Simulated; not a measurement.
# How CsPt (hypothetical, P-6m2) expands on warming, part 4 of 4

Aim: the lattice, expansion, heat capacity and bulk modulus of CsPt (hypothetical) as it warms. The crystal structure is hypothetical: it was made by swapping elements on a known structure type.

DFT PBE, scalar-relativistic, plane waves, PAW.

So far. Step 2 (A first coarse run): The start is under -4.1 GPa at this level and looks like a metal on this mesh. Step 5 (Tight relaxation): The residual pressure is -1.0e-5 GPa, small enough for phonons. The relaxed cell has a = 3.436, c = 5.580 Å (conventional setting).

### 9. Phonons of the refused cell

The study refused this cell, so its phonons are run alone to see which modes are imaginary.

The input, input.yaml:

```yaml
crystal:
  lattice:
    - [3.4360602289, 0.0, 0.0]
    - [-1.7180301145, 2.9757154472, 0.0]
    - [0.0, 0.0, 5.5795682582]
  atoms:
    - { symbol: Cs, position: [0.0, 0.0, 0.5] }
    - { symbol: Pt, position: [0.6666666667, 0.3333333333, 0.0] }
kpoints:
  mp_grid: { grid: [15, 15, 8] }
hamiltonian:
  xc: pbe
scf:
  occupations: { method: methfessel_paxton, width: 0.15 }
output:
  eigenvalues: true
phonons:
  method: dfpt
  qmesh: [3, 3, 2]
  temperatures: { t_max: 1000, t_step: 50 }
  qpath:
    path:
      - [[0.0, 0.0, 0.0], [0.5, 0.0, 0.0], [0.33333333, 0.33333333, 0.0], [0.0, 0.0, 0.0], [0.0, 0.0, 0.5], [0.5, 0.0, 0.5], [0.33333333, 0.33333333, 0.5], [0.0, 0.0, 0.5]]
      - [[0.5, 0.0, 0.5], [0.5, 0.0, 0.0]]
      - [[0.33333333, 0.33333333, 0.5], [0.33333333, 0.33333333, 0.0]]
    npoints: 10
```

Run with:

```console
dft run input.yaml --threads 4 --pin off --max-ram 8192MiB --backend cpu --events-out ev --progress --plain --runs-dir out
```

Numbers of over 12 decimals in the logs are rounded to 6 here.

The program printed:

```text
[...]
Crystal: 2 atoms, lattice volume = 57.050 Å³
Basis set: ecut = 420 eV, 1099 PW (Γ), exchange–correlation on 48×48×80 points (8 copies of the dense FFT grid, shifted against one another)
Bands: 18, of which v1, the nominal top of the filled ones, is band 14 counted from 1 (13 counted from 0)
Symmetry: 12 space group operations
k-points: 135 of 1800 (time reversal used)
[...]
SCF iter   1: F=—  HF=-18192.414787 eV  |F-HF|=—  |Δ(HF+E_count)|=         —  Δρ=1.87e-3  dr2=1.88e-3  ethr=1.77e-3  ⟨swp⟩=5.5  Hψ=12332  notcnv=0
[...]
SCF iter  11: F=-18192.415570 eV  HF=-18192.415570 eV  |F-HF|=3.64e-12  |Δ(HF+E_count)|=  3.64e-12  S|Δr|=    0.00e0  Δρ=4.21e-8  dr2=1.40e-12  ethr=1.00e-12  ⟨swp⟩=5.9  Hψ=10412  notcnv=0
SCF 1 converged in 11 iterations: F = -18192.415570 eV  dr2 = 1.40e-12
[...]
phonons: the bands overlap, so this run is a metal and interpolates without the dipole-dipole term. If the crystal is really an insulator or semiconductor, its LO-TO splitting is missing
NSCF: frozen V_eff on 135 k-points
WARN: eigensolver did not converge (k=25): 1 band(s) unlocked after 20 sweeps at ethr=1.12e-12 eV (storage-precision floor; scheduled 1.00e-12 eV) (lowest unlocked band 17, counted from 0; max residual 1.09e-1 eV among the unlocked bands, 1.09e-1 eV over every band; other slots of this pass that fall short are told together in one closing line; warning suppressed until the next SCF loop or pass starts)
WARN: eigensolver did not converge in 6 slots of this pass, the one above among them; of largest residual over every band (k=25): 1 band(s) unlocked (lowest unlocked band 17, counted from 0; max residual 1.09e-1 eV among the unlocked bands, 1.09e-1 eV over every band); of lowest unlocked band (k=25): band 17
[...]
DFPT response loops at q = (0, 0, 0) (fractional): preconditioner auto → Kerker (q_TF=auto, 2.408 Å⁻¹) (partly filled bands, converged f_vac=0.000); β = 1.00, the filter's whole step (`scf.mixing.beta` (0.50) is not read by the response loops under this deck's `scf.mixing.preconditioner`; to damp them name `kerker` or `kerker_dos`, under which they read `scf.mixing.beta`, and type it under 1.00, their step now; both keys bind the ground state too); Broyden in place of MSR1
[...]
SCF converged after 11 iterations
[...]
Free energy (F): -18192.415570 eV
[...]
Internal energy: -18192.413038 eV  (E = F + TS)
E sigma→0 (E₀):  -18192.414937 eV
Entropy (-TS):   -0.002532 eV (-1.266 meV/atom)
Fermi energy:    11.307616 eV
[...]
--- Band table (eV; the first three rows and the last of 135) ---
  k-point 0: bands = [... 10 lower, 9.9491, 9.9491, 10.5007, 10.5007, 13.8993, 16.0856, 16.3668, 16.3668]
  k-point 1: bands = [... 10 lower, 9.9426, 9.9426, 10.5038, 10.5038, 13.8343, 15.6968, 16.4027, 16.4027]
  k-point 2: bands = [... 10 lower, 9.9279, 9.9279, 10.5100, 10.5100, 13.5663, 14.8893, 16.4960, 16.4960]
  k-point 134: bands = [... 10 lower, 9.7666, 9.8914, 10.1151, 12.3951, 13.5464, 16.3664, 16.9512, 17.1372]
--- Phonons (Γ-DFPT): 4 representative perturbations + reference (Σ response iterations 12) ---
  ASR residual: 1.999e-4 → 0.000e0 eV/Å²; symmetrization residual: 6.252e-5 eV/Å²
  ASR residual per site (eV/Å²): 5.80e-5 2.00e-4
  Γ frequencies (cm⁻¹): 0.00 0.00 0.00 29.52 29.52 91.31
--- Phonons (arbitrary-q DFPT): 6 irreducible q on the 3×3×2 mesh ---
  q = [0.0000, 0.0000, 0.0000] (star 1, of the zone-centre solve; hermiticity 5.16e-5, symmetrization 4.13e-11): -0.00 0.00 0.00 29.52 29.52 91.31
  q = [0.0000, 0.0000, -0.5000] (star 1, 4 solved perturbations in 910 linear systems a pass and spin channel, the states on 320 of 1800 k-point pairs; hermiticity 1.35e-8, symmetrization 6.76e-9): 18.72 18.72 24.38 24.38 75.82 81.34
  q = [0.0000, 0.3333, 0.0000] (star 6, 6 solved perturbations on 600 of 1800 k-point pairs; hermiticity 8.62e-6, symmetrization 1.86e-7): -66.77 -37.64 20.24 69.35 82.24 130.83
[...]
sum rule: each row above includes the acoustic sum rule's correction from the zone centre's row sums; it moved no ω² by more than (0.53 cm⁻¹)²
  mesh force constants: q→R imaginary residual 1.50e-16; ASR residual 1.999e-4 → 0.000e0 eV/Å²; symmetrization residual 2.665e-15 eV/Å²
  interpolated dispersion: 93 rows × 6 modes
  density of states and harmonic sums: on the 21×21×12 q-mesh, interpolated from the force constants of a 3×3×2 supercell (no non-analytic term)
  largest difference from the sums on the solved wave vectors: F 1.39e-2 eV, S 1.46e-5 and C_V 4.48e-7 eV/K
  zero-point energy: 0.019593 eV/cell   skipped modes (ω ≤ 0): 635, of them read as no rigid motion or as one in doubt: 632 (1.939e0 modes/cell left out, lowest -84.09 cm⁻¹)   left out of the sums: 3.23e-1 of the cell's modes: C_V's classical limit lies that fraction below 3 k_B per atom; for a crystal, a wire or a layer, F and S can be off by more, and a phonons.interpolated_qmesh denser along its periods is the remedy for the sampling
```

It took 2.4 min on 4 threads of Intel Xeon 6975P-C (Granite Rapids), shared host; peak memory 1.7 GiB.

Numbers from this step:

```
Γ frequencies                : 0, 0, 0, 29.52, 29.52, 91.31 cm⁻¹ (negative: imaginary)
lowest frequency on the path : -84.20 cm⁻¹
point group                  : -6m2
highest frequency            : 150.2 cm⁻¹
```

No LO-TO term. Phonon branches along the path, in cm⁻¹:

```
    point  branch 1  branch 2  branch 3  branch 4  branch 5  branch 6
        Γ         0         0         0        30        30        91
        M       -79       -46        16        78        80       150
        K       -72       -69        11        79       125       128
        Γ         0         0         0        30        30        91
        A        19        19        24        24        76        81
        L       -84       -44        44        76        77       150
        H       -79       -70        41        76       125       128
        A        19        19        24        24        76        81
jump to L       -84       -44        44        76        77       150
        M       -79       -46        16        78        80       150
jump to H       -79       -70        41        76       125       128
        K       -72       -69        11        79       125       128
```

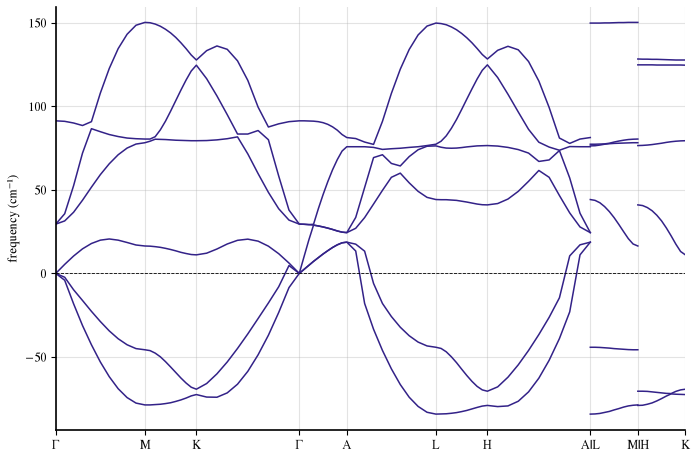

Phonon branches along the path.

The phonon density of states has structure finer than the step of the table below, so its rows give means over 10 cm⁻¹, whole bins alone (the curve runs from -85 to 151 cm⁻¹). Peaks (cm⁻¹: height): -79.0: 0.0612, -45.0: 0.0470, 43.0: 0.0406, 79.0: 0.137, 137.0: 0.0425.

Tetrahedra on 21 21 12, mean over bins of 2 cm⁻¹. The phonon density of states by wavenumber; means over each step:

```
wavenumber (cm⁻¹)  phonon density of states (1/cm⁻¹/cell)
              -80                                  0.0402
              -70                                  0.0291
              -60                                  0.0266
              -50                                  0.0335
              -40                                  0.0296
              -30                                  0.0172
              -20                                  0.0111
              -10                                 0.00533
                0                                 0.00355
               10                                 0.00483
               20                                  0.0224
               30                                  0.0244
               40                                  0.0341
               50                                  0.0270
               60                                  0.0213
               70                                  0.0343
               80                                   0.101
               90                                  0.0309
              100                                  0.0155
              110                                  0.0135
              120                                  0.0119
              130                                  0.0188
              140                                  0.0322
```

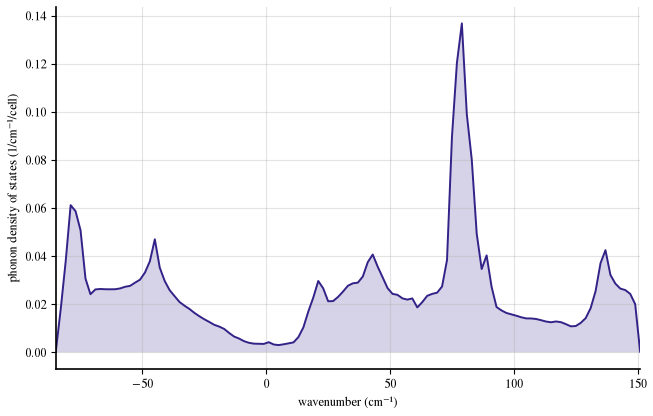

Phonon density of states against wavenumber.

No LO-TO term. Modes at Γ, with each element's share of the kinetic energy:

```
mode  frequency (cm⁻¹)  symmetry  Cs %  Pt %
   1               0.0         -    41    59
   2               0.0         -    41    59
   3               0.0         -    41    59
   4              29.5        E'    59    41
   5              29.5        E'    59    41
   6              91.3      A2''    59    41
```

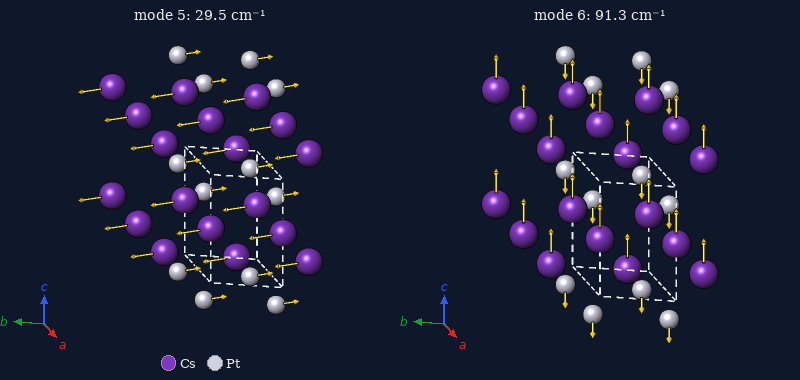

Displacement patterns of modes 5 and 6 at Γ; arrows are exaggerated. 2×2×2 cells are drawn. Some periodic images of atoms are drawn too.

Lowest modes at the softest wavevector of the mesh; phase exp(i q.(R + tau)). Modes at q = (0.333, 0.333, 0.500), with each element's share of the kinetic energy (negative means imaginary):

```
mode  frequency (cm⁻¹)  Cs %  Pt %
   1             -79.0    16    84
   2             -70.5     0   100
   3              41.0    84    16
   4              76.5     5    95
   5             124.8   100     0
   6             128.3    95     5
```

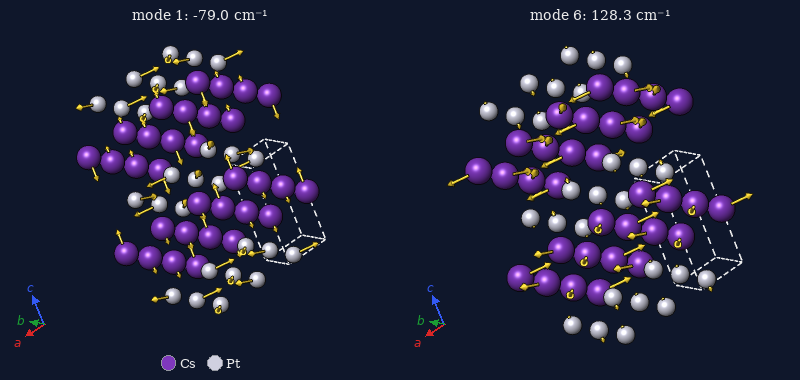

Displacement patterns of modes 1 and 6 at q = (0.333, 0.333, 0.500); arrows are exaggerated. 3×3×2 cells are drawn. Some periodic images of atoms are drawn too.

The modes has structure finer than the step of the table below, so its rows give means over 20 cm⁻¹, whole bins alone (the curve runs from -94 to 164 cm⁻¹). Peaks (cm⁻¹: height): Cs 19.7: 0.0203, 42.4: 0.0299, 66.8: 0.0272, 86.3: 0.0355, 104.1: 0.0185, 112.3: 0.0182, 136.6: 0.0365; Pt -77.7: 0.0515, -45.3: 0.0368, 78.2: 0.0815.

Phonopy on the run's constants, 19x19x11 mesh, Gaussian sigma 2.0 cm⁻¹. Modes against wavenumber; means over each step; values in 1/cm⁻¹/cell:

```
wavenumber (cm⁻¹)       Cs       Pt
              -80  0.00158   0.0267
              -60   9.2e-4   0.0263
              -40   6.2e-4   0.0280
              -20   4.1e-4   0.0108
                0   5.1e-4  0.00288
               20   0.0140  0.00472
               40   0.0254  0.00552
               60   0.0201  0.00320
               80   0.0311   0.0402
              100   0.0149  0.00125
              120   0.0129   1.6e-4
              140   0.0266   2.1e-4
```

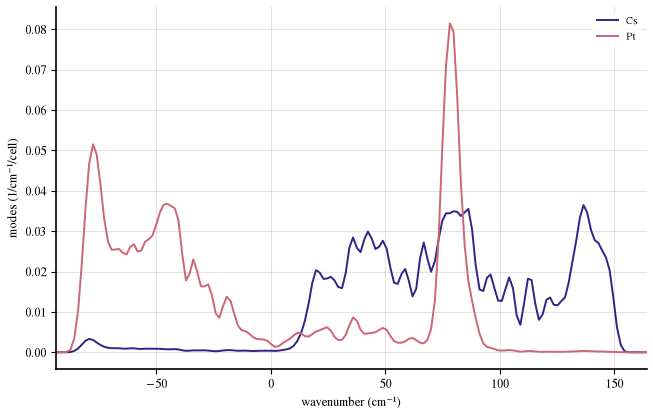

Modes, plotted against wavenumber.

The lowest solved frequency is -79.0 cm⁻¹, so the cell is unstable here and gives no valid free energy.

### 10. Results

```json
{
 "lowest frequency at the solved wavevectors": "-79.0 cm⁻¹"
}
```

In words: With imaginary harmonic modes at the relaxed cell the quasi-harmonic free energy is undefined, so no expansion is obtained for this phase at this level. The softest solved mode is 79i cm⁻¹ at q = (0.333, 0.333, -0.5), and 4 of 6 solved wavevectors carry a mode beyond 8i cm⁻¹. The q-mesh is coarse, so only a few wavevectors were solved. In a metal soft modes also hang on the k-mesh and the smearing, which were not converged here. The program warned that a few bands missed the eigensolver's threshold in at least one of the runs.

[Logs are printed without paths, hosts, clocks, repeated set-up lines and the standing remarks that a program may print on its own settings, such as how far it seeks lower states.]

[Hosts, paths, dates, database ids (printed as entryN), source tags and the programs' standing remarks are cut or masked in the printed files.]

[A step with changed settings may run another functional than the one named; its input shows which.]

[Pressures of single members of a volume series are the stress at the run's cutoff; with an incomplete basis they can lie off −dE/dV of the same runs, and they are not shown converged.]
